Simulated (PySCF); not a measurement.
**C8H13BO: density, localisation and related maps**

The calculation's input:

```
{"job": {"kind": "nmr", "xc": "PBE0", "basis": "pcSseg-1"}, "charge": 0, "multiplicity": 1}
B     -3.269313     1.121608     0.060466
C     -1.875411     0.401376     0.021634
C     -1.605107    -0.707761     1.055825
C     -0.093170    -0.892078     0.935607
C      0.403833     0.476962     0.401166
C      1.269439     0.301030    -0.832210
C      0.872269     0.745123    -2.023707
C      2.556727    -0.365332    -0.686376
C      3.136669    -0.740785     0.447538
O     -0.748707     1.261231     0.149345
H     -4.224044     0.452064     0.110485
H     -3.341058     2.282483     0.000439
H     -1.829627    -0.087352    -0.976476
H     -1.869392    -0.348623     2.051025
H     -2.164587    -1.615888     0.845393
H      0.366163    -1.149835     1.887451
H      0.143131    -1.675753     0.214370
H      0.983416     1.019352     1.159521
H     -0.057661     1.272885    -2.144184
H      1.476949     0.616800    -2.906014
H      3.074826    -0.537877    -1.622151
H      4.104408    -1.213459     0.448560
H      2.685494    -0.589187     1.412373
```

Launched as:

```sh
OMP_NUM_THREADS=1 python probes_run.py task.json out
```

Geometry: GFN2-xTB.

Computed with PySCF, PBE0/pcSseg-1, SCF density, gas phase, non-relativistic.

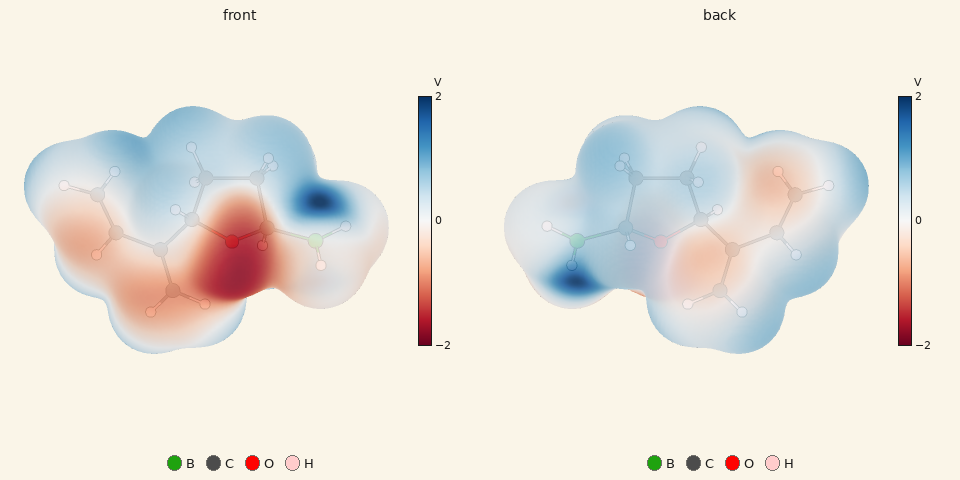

Figure 1. The molecular electrostatic potential painted on the density surface at 0.002 e/bohr³, seen from the front and from behind; red is negative and blue positive.

Question: Describe the electrostatic potential map.

Answer: The most negative region (about −1.7 V) lies over O10, the most positive (about +1.8 V) over B1. O10 is a likely acceptor of a hydrogen bond.

Question: How polar is the molecule by this calculation?

Answer: Its dipole moment is 1.80 D.

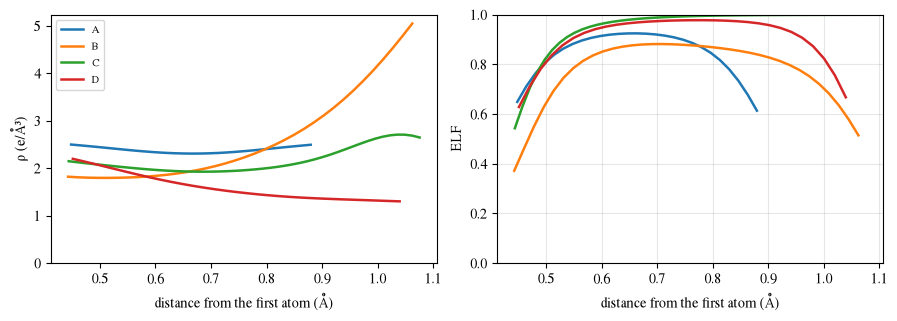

Figure 2. Electron density and electron localisation function along straight lines between neighbouring atoms. The curves leave out the atomic cores.

Question: Which curve belongs to which contact (C–B, C–C, C–H and C–O)? The first atom named is at distance zero.

Answer: Curve A: C–C (1.33 Å): the density is about 2.3 e/Å³ at the midpoint; the ELF peaks at about 0.90 between the atoms; a multiple bond. Curve B: C–O (1.42 Å): ρ is about 2 e/Å³ halfway, with its minimum of 1.8 e/Å³ about 0.5 Å from C; the ELF peaks at about 0.90 between the atoms; a shared but strongly polarised pair. Curve C: C–H (1.08 Å): ρ at the midpoint is about 2 e/Å³; the ELF climbs to about 1 towards the hydrogen, as it does in any bond to H: an ordinary covalent bond to hydrogen. Curve D: C–B (1.57 Å): the density is about 1.4 e/Å³ at the midpoint; the ELF peaks at about 1 between the atoms, as expected for localised, covalent bonding.

Timing: the PBE0/pcSseg-1 NMR shielding run behind this (23 atoms in its input) took 2 min of wall time on one thread of Arm Neoverse N1, with a peak memory of 1.1 GiB. The host was shared with other jobs.
